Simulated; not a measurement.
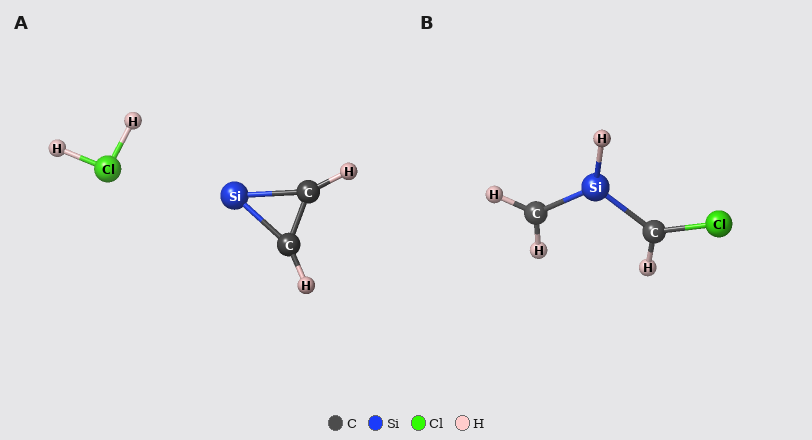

2 stationary structures of one formula. State: charge +1, singlet. Geometries: PBE0-D4/def2-TZVP. Electronic energies: RHF-CCSD(T) (frozen core)/def2-TZVPP, without zero-point energy. No frequency run is at hand to confirm each as a minimum. Each is one conformer, not always the lowest.

Which structure is the most stable?

B is lowest (Cs); A lies 39.0 kcal/mol above it (Cs).

Give E(B) − E(A) in kcal/mol at these levels too: PBE-D4/def2-TZVPP; RHF-CCSD(T) (frozen core)/def2-TZVPP; PBE0-D4/def2-TZVP; ωB97M-V/def2-TZVPP; PBE0-D4/def2-TZVPP; r2SCAN-D4/def2-TZVPP; B3LYP-D4/def2-TZVPP.

```
                               level  E(B) − E(A) (kcal/mol)
                   PBE-D4/def2-TZVPP                   −40.6
RHF-CCSD(T) (frozen core)/def2-TZVPP                   −39.0
                   PBE0-D4/def2-TZVP                   −37.7
                  ωB97M-V/def2-TZVPP                   −31.7
                  PBE0-D4/def2-TZVPP                   −37.0
                r2SCAN-D4/def2-TZVPP                   −42.9
                 B3LYP-D4/def2-TZVPP                   −41.4
```

Timing: 14 timed runs behind this (inputs of 8 atoms) took 1.1 to 40 s of wall time each (median 2.9 s), on 2 threads of AMD EPYC 9B45 or Intel Xeon Platinum 8488C. Of these: PBE-D4/def2-TZVPP (2 runs), 1.1 to 1.8 s each; CCSD(T)/def2-TZVPP (2 runs), 27 to 40 s each. This isn't a like-for-like benchmark. The hosts were shared, so the times are rough. The program was a development build.
